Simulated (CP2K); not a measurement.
# SiH3OF (SMILES O[SiH2]F): BLYP-D3(BJ)/DZVP-MOLOPT-SR-GTH (core potential)

What is the energy change on altering one bond length of SiH3OF at BLYP-D3(BJ)/DZVP-MOLOPT-SR-GTH (core potential)? 

The calculation is run with CP2K 2026.2.

5 further runs of the same task are left out: 4 that didn't finish, 1 set aside as unsound or not needed. Runs told in other sessions of the task aren't counted.

## 1. The system as given

SiH3OF: 6 atoms, total charge 0, spin state singlet. As SMILES, `O[SiH2]F`. The shape is that of a PBE0-D4/def2-TZVP optimisation. This is one conformer, not always the lowest.

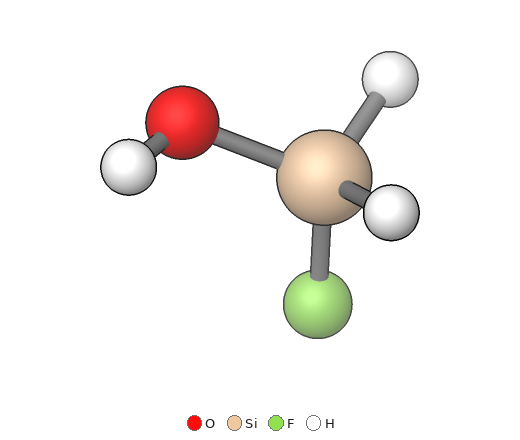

Viewed from a chosen angle; oxygen red, silicon light orange, fluorine green, hydrogen white.

## 2. A single-point energy at BLYP-D3(BJ)/DZVP-MOLOPT-SR-GTH (core potential)

The input, qs.inp:

```
&GLOBAL
 PROJECT_NAME qs
 RUN_TYPE ENERGY
 PRINT_LEVEL MEDIUM
&END GLOBAL

&FORCE_EVAL
 METHOD Quickstep
 &DFT
  BASIS_SET_FILE_NAME BASIS_MOLOPT
  POTENTIAL_FILE_NAME GTH_POTENTIALS
  &QS
   METHOD GPW
   EPS_DEFAULT 1.0E-10
  &END QS
  &MGRID
   CUTOFF 400
   REL_CUTOFF 50
   NGRIDS 4
  &END MGRID
  # cluster boundary conditions
  &POISSON
   PERIODIC NONE
   POISSON_SOLVER MULTIPOLE
  &END POISSON
  &SCF
   SCF_GUESS ATOMIC
   EPS_SCF 1.0E-06
   MAX_SCF 30
   &OT
    MINIMIZER CG
    PRECONDITIONER FULL_SINGLE_INVERSE
   &END OT
   &OUTER_SCF
    EPS_SCF 1.0E-06
    MAX_SCF 8
   &END OUTER_SCF
  &END SCF
  # functional
  &XC
   &XC_FUNCTIONAL BLYP
   &END XC_FUNCTIONAL
   &VDW_POTENTIAL
    POTENTIAL_TYPE PAIR_POTENTIAL
    &PAIR_POTENTIAL
     TYPE DFTD3(BJ)
     PARAMETER_FILE_NAME dftd3.dat
     REFERENCE_FUNCTIONAL BLYP
     R_CUTOFF 15
    &END PAIR_POTENTIAL
   &END VDW_POTENTIAL
  &END XC
  # extra output
  &PRINT
   &MOMENTS
    PERIODIC F
    REFERENCE COM
    MAX_MOMENT 1
   &END MOMENTS
   &MO_CUBES
    NLUMO 1
    NHOMO -1
    WRITE_CUBE F
   &END MO_CUBES
   &HIRSHFELD OFF
   &END HIRSHFELD
  &END PRINT
 &END DFT
 # structure
 &SUBSYS
  # box in angstrom
  &CELL
   ABC 10.3 9.3 9.3
   PERIODIC NONE
  &END CELL
  &COORD
   O     -0.853500    -0.209200    -0.924100
   Si     0.378300    -0.009300     0.123900
   F      0.180800    -0.922800     1.417800
   H     -1.714200     0.150200    -0.705600
   H      1.595600    -0.458500    -0.575800
   H      0.455100     1.385600     0.617600
  &END COORD
  &TOPOLOGY
   &CENTER_COORDINATES
   &END CENTER_COORDINATES
  &END TOPOLOGY
  &KIND O
   BASIS_SET DZVP-MOLOPT-SR-GTH-q6
   POTENTIAL GTH-BLYP-q6
  &END KIND
  &KIND Si
   BASIS_SET DZVP-MOLOPT-SR-GTH-q4
   POTENTIAL GTH-BLYP-q4
  &END KIND
  &KIND F
   BASIS_SET DZVP-MOLOPT-SR-GTH-q7
   POTENTIAL GTH-BLYP-q7
  &END KIND
  &KIND H
   BASIS_SET DZVP-MOLOPT-SR-GTH-q1
   POTENTIAL GTH-BLYP-q1
  &END KIND
 &END SUBSYS
&END FORCE_EVAL
```

Run with:

```
OMP_NUM_THREADS=1 cp2k.psmp qs.inp > qs.out
```

The program printed:

```text
CP2K| version string:                                       CP2K version 2026.2
[...]
 GLOBAL| Method name                                                        CP2K
[...]
 GLOBAL| Run type                                                         ENERGY
[...]
 DFT| Spin restricted Kohn-Sham (RKS) calculation                            RKS
 DFT| Multiplicity                                                             1
[...]
 DFT| Charge                                                                   0
[...]
 FUNCTIONAL| BECKE88:
 FUNCTIONAL| LYP:
[...]
 QS| Method:                                                                 GPW
[...]
 QS| Density cutoff [a.u.]:                                                200.0
[...]
 QS| Relative density cutoff [a.u.]:                                        25.0
[...]
                             - Atoms:                                          6
[...]
                             - Spherical basis functions:                     54
[...]
 Number of electrons:                                                         20
[...]
     1 OT CG       0.80E-01    0.7     0.20228763       -43.5798860679 -4.36E+01
[...]
     4 OT CG       0.14E+00    0.7     0.00000034       -46.0377538396 -3.81E-11
  *** SCF run converged in     4 steps ***
[...]
  Overlap energy of the core charge distribution:               0.00000006555028
  Self energy of the core charge distribution:               -120.84916746525280
  Core Hamiltonian energy:                                     34.07858329921370
  Hartree energy:                                              51.24696818194855
  Exchange-correlation energy:                                -10.50812482712911
  Dispersion energy:                                           -0.00601309392698
  Total energy:                                               -46.03775383959637
[...]
                     Mulliken Population Analysis
 #  Atom  Element  Kind  Atomic population                           Net charge
       1     O        1          6.365803                             -0.365803
       2     Si       2          3.512827                              0.487173
       3     F        3          7.340883                             -0.340883
       4     H        4          0.848644                              0.151356
       5     H        4          0.964148                              0.035852
       6     H        4          0.967695                              0.032305
 # Total charge                             20.000000                  0.000000
[...]
  Dipole moment [Debye]
    X= -0.6925240E+00 Y=  0.1366103E+01 Z= -0.3086912E+00  Total=      1.5624072
[...]
 HOMO - LUMO gap [eV] :    7.876249
 ENERGY| Total FORCE_EVAL ( QS ) energy [hartree]            -46.037753839596370
[...]
```

Wall time 37 s (1 thread of Arm Neoverse V2, shared host); peak memory 0.78 GiB.

## 3. The distorted shape at the same level

The input, molecule.xyz:

```xyz
6

O     -1.038240    -0.239180    -1.081274
Si     0.378300    -0.009300     0.123900
F      0.180800    -0.922800     1.417800
H     -1.898940     0.120220    -0.862774
H      1.595600    -0.458500    -0.575800
H      0.455100     1.385600     0.617600
```

The input, run.inp:

```
&FORCE_EVAL
    METHOD QS
    &DFT
        BASIS_SET_FILE_NAME BASIS_MOLOPT
        POTENTIAL_FILE_NAME GTH_POTENTIALS
        &QS
            METHOD GPW
            EPS_DEFAULT 1.0E-10
        &END QS
        &MGRID
            CUTOFF 400
            REL_CUTOFF 50
            NGRIDS 4
        &END MGRID
        &POISSON
            PERIODIC NONE
            POISSON_SOLVER MULTIPOLE
        &END POISSON
        &SCF
            SCF_GUESS ATOMIC
            EPS_SCF 1.0E-06
            MAX_SCF 40
            &OT
                MINIMIZER DIIS
                PRECONDITIONER FULL_ALL
            &END OT
            &OUTER_SCF
                EPS_SCF 1.0E-06
                MAX_SCF 5
            &END OUTER_SCF
        &END SCF
        &XC
            &XC_FUNCTIONAL BLYP
            &END XC_FUNCTIONAL
            &VDW_POTENTIAL
                POTENTIAL_TYPE PAIR_POTENTIAL
                &PAIR_POTENTIAL
                    TYPE DFTD3(BJ)
                    PARAMETER_FILE_NAME dftd3.dat
                    REFERENCE_FUNCTIONAL BLYP
                    R_CUTOFF 15
                &END PAIR_POTENTIAL
            &END VDW_POTENTIAL
        &END XC
        &PRINT
            &MOMENTS
                PERIODIC F
                REFERENCE COM
                MAX_MOMENT 1
            &END MOMENTS
            &MO_CUBES
                NLUMO 5
                NHOMO -1
                WRITE_CUBE F
            &END MO_CUBES
            &HIRSHFELD OFF
            &END HIRSHFELD
        &END PRINT
    &END DFT
    &SUBSYS
        &CELL
            ABC 10.5 9.3 9.5
            PERIODIC NONE
        &END CELL
        &TOPOLOGY
            COORD_FILE_NAME molecule.xyz
            COORD_FILE_FORMAT XYZ
            &CENTER_COORDINATES
            &END CENTER_COORDINATES
        &END TOPOLOGY
        &KIND O
            BASIS_SET DZVP-MOLOPT-SR-GTH-q6
            POTENTIAL GTH-BLYP-q6
        &END KIND
        &KIND Si
            BASIS_SET DZVP-MOLOPT-SR-GTH-q4
            POTENTIAL GTH-BLYP-q4
        &END KIND
        &KIND F
            BASIS_SET DZVP-MOLOPT-SR-GTH-q7
            POTENTIAL GTH-BLYP-q7
        &END KIND
        &KIND H
            BASIS_SET DZVP-MOLOPT-SR-GTH-q1
            POTENTIAL GTH-BLYP-q1
        &END KIND
    &END SUBSYS
&END FORCE_EVAL

&GLOBAL
    PROJECT_NAME run
    RUN_TYPE ENERGY
    PRINT_LEVEL MEDIUM
&END GLOBAL
```

Run with:

```
OMP_NUM_THREADS=1 cp2k.psmp -i run.inp -o run.out
```

The program printed:

```text
CP2K| version string:                                       CP2K version 2026.2
[...]
 GLOBAL| Method name                                                        CP2K
[...]
 GLOBAL| Run type                                                         ENERGY
[...]
 DFT| Spin restricted Kohn-Sham (RKS) calculation                            RKS
 DFT| Multiplicity                                                             1
[...]
 DFT| Charge                                                                   0
[...]
 FUNCTIONAL| BECKE88:
 FUNCTIONAL| LYP:
[...]
 QS| Method:                                                                 GPW
[...]
 QS| Density cutoff [a.u.]:                                                200.0
[...]
 QS| Relative density cutoff [a.u.]:                                        25.0
[...]
                             - Atoms:                                          6
[...]
                             - Spherical basis functions:                     54
[...]
 Number of electrons:                                                         20
[...]
     1 OT DIIS     0.15E+00    0.7     0.24948267       -43.8734252185 -4.39E+01
[...]
    26 OT DIIS     0.15E+00    0.7     0.00000090       -46.0169457584 -2.88E-11
  *** SCF run converged in    26 steps ***
[...]
  Overlap energy of the core charge distribution:               0.00000005845757
  Self energy of the core charge distribution:               -120.84916746525280
  Core Hamiltonian energy:                                     33.75865178507398
  Hartree energy:                                              51.50223085612159
  Exchange-correlation energy:                                -10.42282632560734
  Dispersion energy:                                           -0.00583466720156
  Total energy:                                               -46.01694575840859
[...]
                     Mulliken Population Analysis
 #  Atom  Element  Kind  Atomic population                           Net charge
       1     O        1          6.448848                             -0.448848
       2     Si       2          3.448272                              0.551728
       3     F        3          7.320790                             -0.320790
       4     H        4          0.861962                              0.138038
       5     H        4          0.958612                              0.041388
       6     H        4          0.961517                              0.038483
 # Total charge                             20.000000                 -0.000000
[...]
  Dipole moment [Debye]
    X=  0.1756449E+00 Y=  0.1446197E+01 Z=  0.2674029E+00  Total=      1.4811622
[...]
 HOMO - LUMO gap [eV] :    6.602191
 ENERGY| Total FORCE_EVAL ( QS ) energy [hartree]            -46.016945758408589
[...]
```

Wall time 20 s (1 thread of Arm Neoverse V2, shared host); peak memory 0.79 GiB.

## 4. Outcome

Level: BLYP-D3(BJ)/DZVP-MOLOPT-SR-GTH (core potential).

| quantity | value |
| --- | --- |
| first shape: total energy | -46.03775 Eh |
| first shape: dipole moment | 1.56 D |
| first shape: HOMO energy | -7.75 eV |
| first shape: LUMO energy | 0.12 eV |
| first shape: HOMO–LUMO gap | 7.88 eV |
| first shape: dispersion energy | -15.79 kJ/mol |
| distorted shape: total energy | -46.01695 Eh |
| distorted shape: dipole moment | 1.48 D |
| distorted shape: HOMO energy | -7.21 eV |
| distorted shape: LUMO energy | -0.61 eV |
| distorted shape: HOMO–LUMO gap | 6.60 eV |
| distorted shape: dispersion energy | -15.32 kJ/mol |
| energy change with the O1–Si2 bond stretched from 1.630 to 1.874 Å | 0.566 eV |

With the O1–Si2 bond stretched from 1.630 to 1.874 Å the energy rises by 0.57 eV (13.1 kcal/mol). The first shape isn't relaxed at this level, so the change isn't measured from a minimum.
